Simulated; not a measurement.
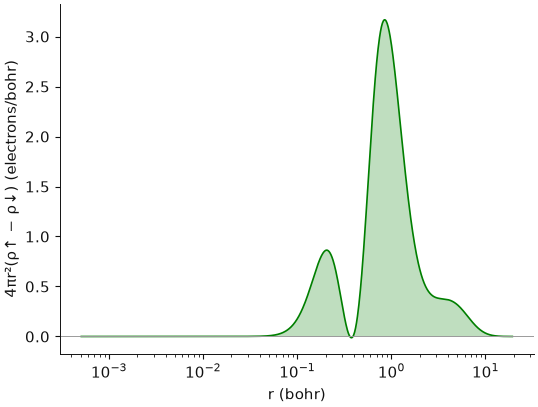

System: atomic einsteinium (Es), configuration [Rn] 5f11 6d1 7p1 (high spin). Level of theory: scalar-relativistic Kohn-Sham, BLYP, spin-polarised, spherical densities, finite nucleus. Computed with the in-house radial solver.

The plot shows the radial spin density.

### Read the plot.

The curve integrates to 5 unpaired electrons, held by 5f (+3), 6d (+1) and 7p (+1). Its largest value, 3.17 electrons/bohr, lies near r = 0.85 bohr. Regions of the opposite sign are negligible.

Timing: the run behind this needed 0.5 s (wall time) on one thread of Arm Neoverse N1. The host was shared with other jobs.
